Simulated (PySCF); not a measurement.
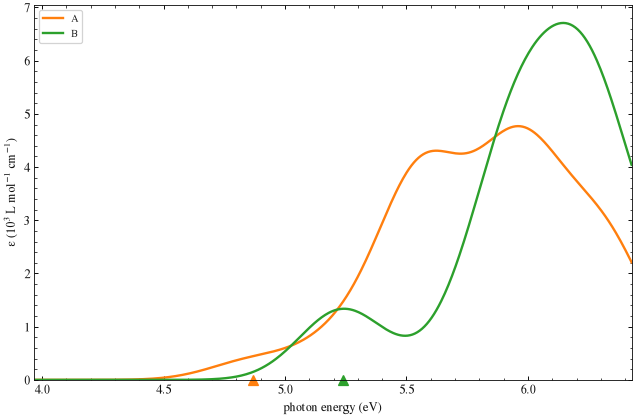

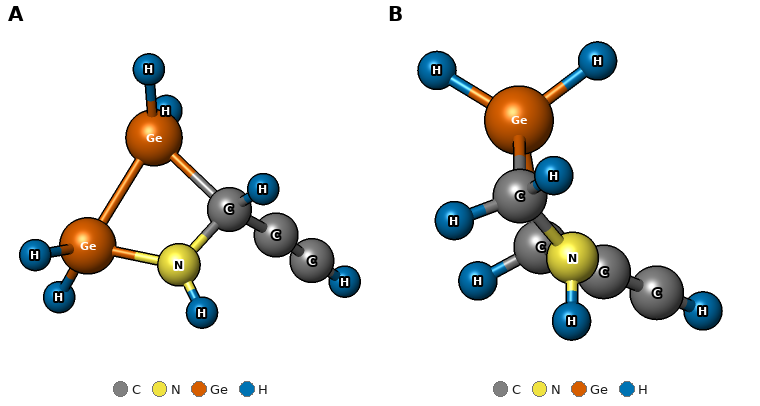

Related molecules: A is C₃H₇Ge₂N, SMILES C#C[C@@H]1[NH][GeH2][GeH2]1, singlet; B is C₄H₇GeN, SMILES C#C[C@H]1N[CH2][GeH2]1, singlet. Vertical TDDFT absorption, PBE0/def2-SVPD in PySCF, at a GFN2-xTB geometry (no frequency check); Gaussians of 1/e half-width 0.25 eV, triangles mark S1, and the range ends where the computed states of one molecule run out.

Question: How does the lowest singlet move?

Answer: A: 4.87 eV (f = 0.006, mainly HOMO → LUMO (95 %)); B: 5.24 eV (f = 0.020, mainly HOMO → LUMO (96 %)). From A to B it shifts 0.37 eV to the blue.

Question: And the brightest state of each within the range drawn?

Answer: A: S3 at 5.56 eV, f = 0.06; B: S3 at 5.94 eV, f = 0.06.

Limits of at least one run: core orbitals are frozen in the response; states above the negative HOMO energy depend on the basis; the tight-binding geometry is rougher than a DFT one and adds to the error.

Time and hardware: of two timed runs behind this (TDDFT PBE0/def2-SVPD; inputs of 13 atoms), the shorter needed 58 s of wall time and the longer 83 s, on one thread of Arm Neoverse N1. The hosts were shared with other jobs.
